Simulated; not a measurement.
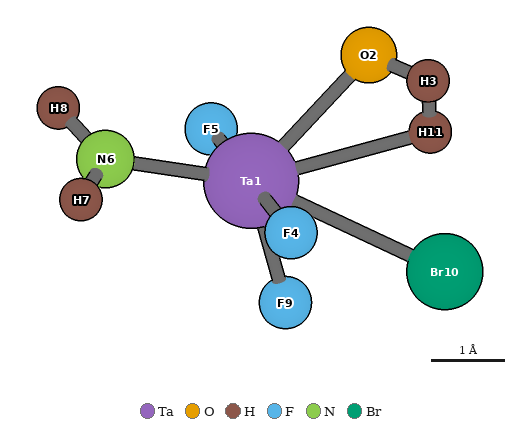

Figure 1. The input geometry (ball-and-stick view, seen at a tilt; atoms are numbered from 1 in the order of the input). Sticks mark near contacts.

## Geometry relaxation, with input and output: TaNH₄BrOF₃ (part 1 of 2)

The run: geometry relaxation of TaNH₄BrOF₃. Method and program: RKS PBE/def2-SVP.

The input holds or restrains some coordinates. It belongs to a series of runs on one base structure; here: pulled along the bonds that form and break, towards end B. Figures and captions count atoms from 1; the log counts them from 0 in places.

## What the program printed
```
The last accepted step is kept in [file] (removed where the run ends without a failure and the disk answers)
Engine: dft, aarch64-unknown-linux-gnu
Functional definition: PBE
  parameter kappa = 0.804
  parameter beta = 0.06672455060314922
  exchange = pbe_x(kappa = kappa, mu = beta*pi^2/3)
  correlation = pbe_c(beta = beta)
1640 factors; their error is unknown
mean field evaluation 1: about -83295.7291 eV, gradient 1.0e2 eV
mean field evaluation 2: about -82964.1500 eV, gradient 3.2e2 eV
mean field evaluation 4: about -83310.7041 eV, gradient 4.9e1 eV
mean field evaluation 8: about -83315.5246 eV, gradient 3.0e0 eV
mean field evaluation 16: about -83315.4231 eV, gradient 6.1e-2 eV
mean field -83315.42307892 eV, -3061.7853249282 hartree, gradient 4.7e-5 eV, S^2 0.000000; 0 other end points of the search recorded, 0 dependent functions left out
the calculation of the forces begins
reference -83315.42314296 eV, -3061.7853272815 hartree; 47, 47 occupied and 107, 107 virtual orbitals, 1640 factors
relax step   1: F+E_penalty+E_count = -83315.42307892 eV  Δ(F+E_penalty+E_count) = +0.000e0 eV  max|allowed force component| = 5.237e0 eV/Å  E_restraint = 24.14552480 eV  max|allowed force component, restraints' pulls added| = 2.255e1 eV/Å  Δτ_max = 0.0000 Å  (34 SCF iters, accepted)
  distance Ta 0 - Br 9 = 2.9500 Å
  distance H 10 - O 1 = 1.3523 Å
  distance Ta 0 - O 1 = 2.3700 Å
  distance H 10 - Br 9 = 1.9254 Å
these checks for a lower state are left out or cut short: starts, cluster_reference, orbital_swaps, neighbouring_geometries, increment
1640 factors; their error is unknown
mean field evaluation 32: about -83314.8559 eV, gradient 2.3e-5 eV
mean field -83314.85590668 eV, -3061.7644817329 hartree, gradient 2.3e-5 eV, S^2 0.000000; 0 other end points of the search recorded, 0 dependent functions left out
[... from here on the field's lines of each further geometry are left out, up to the last ...]
relax step   2: F+E_penalty+E_count = -83314.85590668 eV  Δ(F+E_penalty+E_count) = +5.672e-1 eV  max|allowed force component| = 4.752e0 eV/Å  E_restraint = 9.17923822 eV  max|allowed force component, restraints' pulls added| = 1.247e1 eV/Å  Δτ_max = 0.1948 Å  (45 SCF iters, accepted)
relax step   3: F+E_penalty+E_count = -83315.59996818 eV  Δ(F+E_penalty+E_count) = -7.441e-1 eV  max|allowed force component| = 4.176e0 eV/Å  E_restraint = 2.56160307 eV  max|allowed force component, restraints' pulls added| = 7.997e0 eV/Å  Δτ_max = 0.1945 Å  (38 SCF iters, accepted)
relax step   4: F+E_penalty+E_count = -83317.29482462 eV  Δ(F+E_penalty+E_count) = -1.695e0 eV  max|allowed force component| = 3.184e0 eV/Å  E_restraint = 0.43619987 eV  max|allowed force component, restraints' pulls added| = 3.873e0 eV/Å  Δτ_max = 0.1945 Å  (40 SCF iters, accepted)
relax step   5: F+E_penalty+E_count = -83318.81339446 eV  Δ(F+E_penalty+E_count) = -1.519e0 eV  max|allowed force component| = 1.786e0 eV/Å  E_restraint = 0.02716868 eV  max|allowed force component, restraints' pulls added| = 1.786e0 eV/Å  Δτ_max = 0.1948 Å  (39 SCF iters, accepted)
relax step   6: F+E_penalty+E_count = -83319.65654951 eV  Δ(F+E_penalty+E_count) = -8.432e-1 eV  max|allowed force component| = 1.483e0 eV/Å  E_restraint = 0.00326086 eV  max|allowed force component, restraints' pulls added| = 1.501e0 eV/Å  Δτ_max = 0.1949 Å  (38 SCF iters, accepted)
relax step   7: F+E_penalty+E_count = -83320.11905521 eV  Δ(F+E_penalty+E_count) = -4.625e-1 eV  max|allowed force component| = 9.771e-1 eV/Å  E_restraint = 0.01076100 eV  max|allowed force component, restraints' pulls added| = 7.586e-1 eV/Å  Δτ_max = 0.1981 Å  (38 SCF iters, accepted)
relax step   8: F+E_penalty+E_count = -83320.33232276 eV  Δ(F+E_penalty+E_count) = -2.133e-1 eV  max|allowed force component| = 1.361e0 eV/Å  E_restraint = 0.01025714 eV  max|allowed force component, restraints' pulls added| = 1.269e0 eV/Å  Δτ_max = 0.2000 Å  (37 SCF iters, accepted)
relax step   9: F+E_penalty+E_count = -83320.46239932 eV  Δ(F+E_penalty+E_count) = -1.301e-1 eV  max|allowed force component| = 1.482e0 eV/Å  E_restraint = 0.00654098 eV  max|allowed force component, restraints' pulls added| = 1.482e0 eV/Å  Δτ_max = 0.1948 Å  (36 SCF iters, accepted)
relax step  10: F+E_penalty+E_count = -83320.51823132 eV  Δ(F+E_penalty+E_count) = -5.583e-2 eV  max|allowed force component| = 1.240e0 eV/Å  E_restraint = 0.00718082 eV  max|allowed force component, restraints' pulls added| = 1.198e0 eV/Å  Δτ_max = 0.0672 Å  (32 SCF iters, accepted)
relax step  11: F+E_penalty+E_count = -83320.63054771 eV  Δ(F+E_penalty+E_count) = -1.123e-1 eV  max|allowed force component| = 6.440e-1 eV/Å  E_restraint = 0.01465216 eV  max|allowed force component, restraints' pulls added| = 2.482e-1 eV/Å  Δτ_max = 0.1994 Å  (37 SCF iters, accepted)
relax step  12: F+E_penalty+E_count = -83320.64560437 eV  Δ(F+E_penalty+E_count) = -1.506e-2 eV  max|allowed force component| = 6.963e-1 eV/Å  E_restraint = 0.01500754 eV  max|allowed force component, restraints' pulls added| = 2.717e-1 eV/Å  Δτ_max = 0.0503 Å  (32 SCF iters, accepted)
relax step  13: F+E_penalty+E_count = -83320.69208203 eV  Δ(F+E_penalty+E_count) = -4.648e-2 eV  max|allowed force component| = 6.906e-1 eV/Å  E_restraint = 0.01465225 eV  max|allowed force component, restraints' pulls added| = 1.313e-1 eV/Å  Δτ_max = 0.2000 Å  (38 SCF iters, accepted)
relax step  14: F+E_penalty+E_count = -83320.69808702 eV  Δ(F+E_penalty+E_count) = -6.005e-3 eV  max|allowed force component| = 8.400e-1 eV/Å  E_restraint = 0.01080269 eV  max|allowed force component, restraints' pulls added| = 6.499e-1 eV/Å  Δτ_max = 0.1962 Å  (38 SCF iters, accepted)
relax step  15: F+E_penalty+E_count = -83320.71310818 eV  Δ(F+E_penalty+E_count) = -1.502e-2 eV  max|allowed force component| = 7.641e-1 eV/Å  E_restraint = 0.01467119 eV  max|allowed force component, restraints' pulls added| = 3.458e-1 eV/Å  Δτ_max = 0.0685 Å  (33 SCF iters, accepted)
the calculation of the forces begins
reference -83320.71653056 eV, -3061.9798556878 hartree; 47, 47 occupied and 107, 107 virtual orbitals, 1640 factors
relax step  16: F+E_penalty+E_count = -83320.71646495 eV  Δ(F+E_penalty+E_count) = -3.357e-3 eV  max|allowed force component| = 8.469e-1 eV/Å  E_restraint = 0.01517361 eV  max|allowed force component, restraints' pulls added| = 4.065e-2 eV/Å  Δτ_max = 0.0403 Å  (31 SCF iters, accepted)
  distance Ta 0 - Br 9 = 2.6283 Å
  distance H 10 - O 1 = 0.9920 Å
  distance Ta 0 - O 1 = 3.2053 Å
  distance H 10 - Br 9 = 2.7493 Å
1640 factors; their error is unknown
mean field evaluation 160: about -83320.7165 eV, gradient 3.0e-4 eV
```

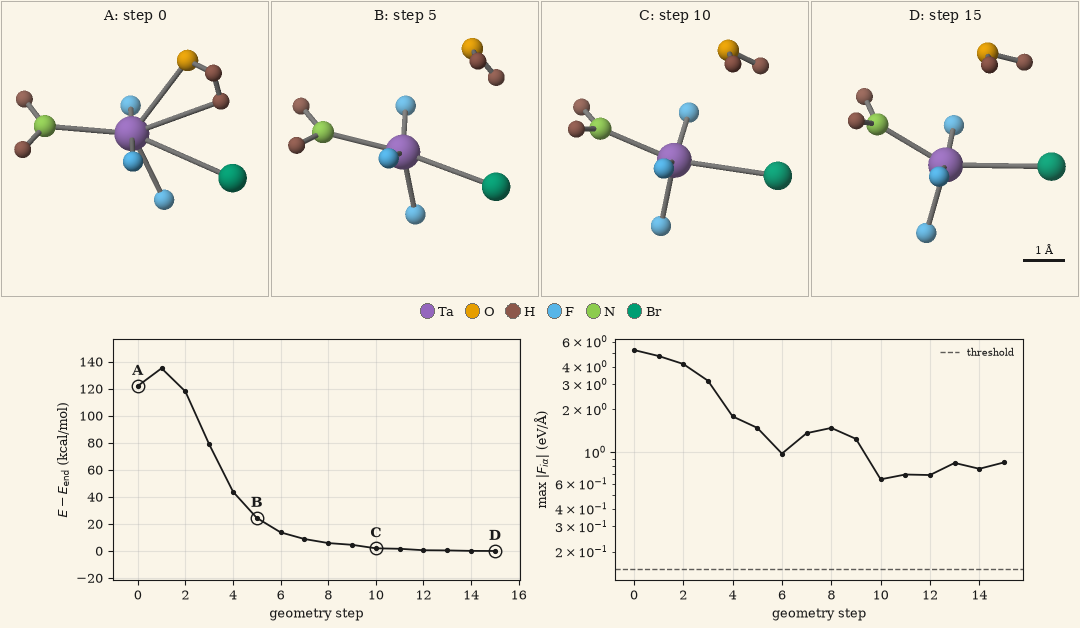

Figure 2. Frames of the restrained relaxation (ball-and-stick view, seen at a tilt) above the curves, on which the letters mark them (the first geometry is step 0 here and step 1 in the log).

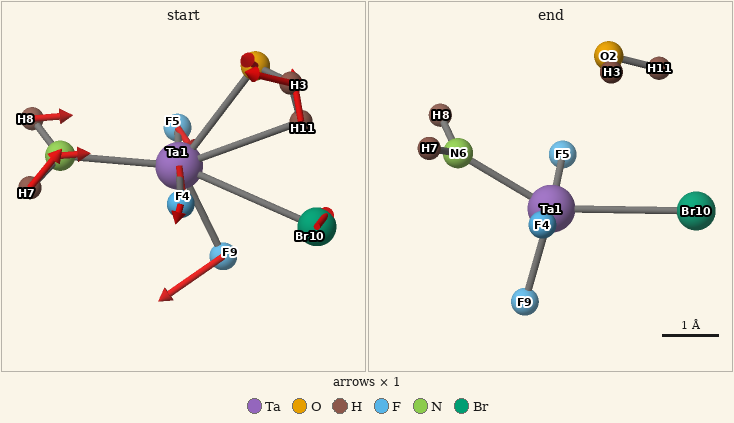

Figure 3. Before (left) and after (right) the restrained relaxation, at one scale (ball-and-stick view, seen at a tilt). The red arrows give the displacements, at true length. After 15 geometry steps the energy has fallen by 122.1 kcal/mol. Largest force component: 5.2 eV/Å at the start, 0.85 eV/Å at the end. F9 moves most after the best rigid fit: 1.44 Å. By element the largest moves are F 1.44 Å, H 1.11 Å, Br 1.04 Å, Ta 0.79 Å, O 0.58 Å, N 0.56 Å. Among the contacts that change: Ta1–O2 2.370 → 3.205 Å, Ta1–H11 2.564 → 3.329 Å, H3–H11 0.801 → 1.528 Å, O2–H11 1.352 → 0.992 Å. New bonds form: O2–H11 (1.35 → 0.99 Å). Bonds break: Ta1–O2 (2.37 → 3.21 Å). Among the angles that change: F9–Ta1–Br10 57.5° → 106.0°, F5–Ta1–Br10 120.4° → 89.0°, F4–Ta1–Br10 59.6° → 89.3°. (Atoms are counted from 1 in the order of the input.)

```
mean field -83320.71646495 eV, -3061.9798532767 hartree, gradient 2.2e-5 eV, S^2 0.000000; 1 other end points of the search recorded, 0 dependent functions left out
the calculation of the forces begins
reference -83320.71653056 eV, -3061.9798556878 hartree; 47, 47 occupied and 107, 107 virtual orbitals, 1640 factors
Total energy: -83320.71653056 eV, -3061.9798556878 hartree
Atom 0 at    -0.571266    -0.502284     0.244551 Å, force     0.846902    -0.414933     0.086729 eV/Å
Atom 1 at     2.511449     0.373510     0.303606 Å, force    -0.296020    -0.617612    -0.112097 eV/Å
Atom 2 at     2.614101     0.415504     1.274440 Å, force    -0.003563     0.003569     0.012542 eV/Å
Atom 3 at    -0.287621    -0.056725     2.067989 Å, force    -0.001754     0.005585    -0.014108 eV/Å
Atom 4 at    -0.224800    -0.562122    -1.614454 Å, force    -0.011796     0.002343    -0.002032 eV/Å
Atom 5 at    -0.714450     1.445798    -0.031637 Å, force     0.006673     0.014234     0.001841 eV/Å
Atom 6 at    -0.664749     2.135070     0.726760 Å, force    -0.000264    -0.000423    -0.000990 eV/Å
Atom 7 at    -0.596300     1.890811    -0.948890 Å, force     0.001971    -0.003267     0.003864 eV/Å
Atom 8 at    -2.329107    -1.134295     0.305160 Å, force     0.007295    -0.004774     0.001088 eV/Å
Atom 9 at     0.966284    -2.611580     0.552473 Å, force    -0.378992     0.521266    -0.075278 eV/Å
Atom 10 at     2.754357    -0.569586     0.114701 Å, force    -0.170452     0.494012     0.098440 eV/Å
Dipole moment:     0.147788     0.628643     0.118728 e Å
```

## Trajectory as extended XYZ (Å, eV, eV/Å), 10 of the 16 frames kept, from step=1 to step=16
```
11
Properties=species:S:1:pos:R:3:forces:R:3 step=1 energy=-83315.42308
Ta    0.0000    0.0000    0.0000    0.1089  -0.5476   0.7340
O     2.3700    0.0000    0.0000   -2.2663   0.2041  -0.5669
H     2.7071   -0.5308    0.7903    4.0975   4.4260   1.4713
F     0.0000    0.0000    1.9300   -0.7979   2.0149  -0.8220
F     0.0000    0.0000   -1.9300    0.3789   0.2336   1.0687
N    -1.0800    1.8706    0.0000    1.3533  -2.2889   0.1375
H    -1.6414    2.1584    0.8518    0.7480   0.0427  -1.2844
H    -1.0486    2.5007   -0.8518   -0.4687  -0.6635   1.2442
F    -0.9650   -1.6714    0.0000   -1.3648   2.4720  -1.3450
Br    0.9302   -2.3695    1.4909    3.2267  -0.6567  -0.0289
H     2.1856   -1.1339    0.7135   -5.0155  -5.2366  -0.6086
11
Properties=species:S:1:pos:R:3:forces:R:3 step=3 energy=-83315.59997
Ta   -0.2493   -0.1486    0.0936    2.8648   2.8774  -1.4837
O     2.7046   -0.0483   -0.0113   -1.8198  -1.9837   1.3210
H     2.8602   -0.3932    0.9102    3.0714   3.8887   3.0400
F    -0.0374    0.0753    1.9444   -0.6001   2.0321   0.3508
F     0.0114    0.0018   -1.8563    0.3222  -0.0488   2.0476
N    -1.0609    1.8035    0.0082    0.1654  -1.4940   0.2167
H    -1.6173    2.1581    0.8213    0.5793   0.0501  -0.6507
H    -1.0577    2.4652   -0.8151   -0.2690  -0.8866   0.8458
F    -1.1100   -1.6897   -0.0551   -4.1755  -1.4120  -1.6464
Br    0.6568   -2.4379    1.5317    2.3586  -0.6810   0.0439
H     2.3574   -0.9622    0.4231   -2.4975  -2.3422  -4.0849
```

Time and hardware: the PBE/def2-SVP relaxation behind this (11 atoms in its input) took 41 s of wall time on 4 threads of Arm Neoverse V2, with a peak memory of 0.25 GiB. Launch command: `dft run input.yaml --threads 4 --pin off --max-ram 5120MiB --backend cpu --events-out ev --progress --plain --runs-dir out`. The host was shared with other jobs. The program was a development build.
